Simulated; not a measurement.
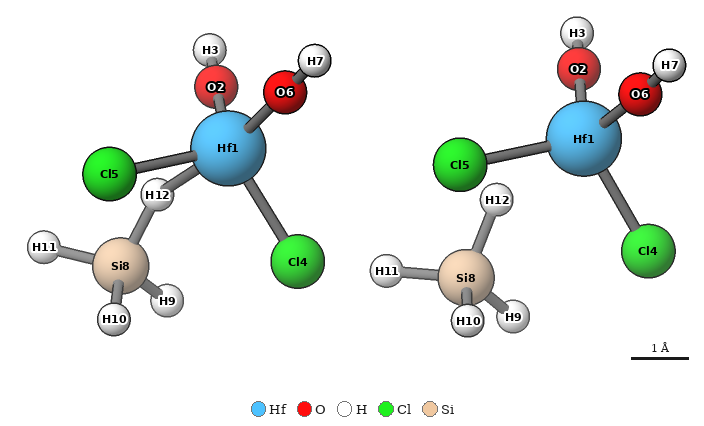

Two geometries of HfSiH6O2Cl2, drawn at one scale. One is the start of a relaxation, the other its converged end. The picture is a ball-and-stick view, seen from a free direction.

Method: RKS B3LYP-D4/def2-SVP. (no spin polarisation; force threshold 0.03 eV/Å; at most 50 steps)

Which geometry has the lower energy?

Answer. The right one is the relaxed one. The run was meant to prepare an end point of a later path (reaction) calculation, from a guessed geometry; whether the relaxed structure still is that end point isn't judged here. H11 moves most after the best rigid fit: 0.45 Å. Largest moves by element: H 0.45 Å, O 0.42 Å, Cl 0.31 Å, Si 0.24 Å, Hf 0.18 Å. Near-neighbour distances that change, for instance: Hf1–H12 2.618 → 3.060 Å, Hf1–O2 2.001 → 1.910 Å, Si8–H12 1.475 → 1.492 Å, Hf1–O6 1.903 → 1.908 Å. Among the angles between lasting bonds that change: Hf1–O2–H3 170.4° → 178.7°, Hf1–O6–H7 174.7° → 171.1°. The energy falls by 0.200 eV in 9 geometry steps. Largest force component: 2.1 eV/Å at the start, 0.022 eV/Å at the end. The run took 28 s on 4 threads of Intel(R) Xeon(R) 6975P-C (Granite Rapids) (shared host), peak memory 0.47 GiB.
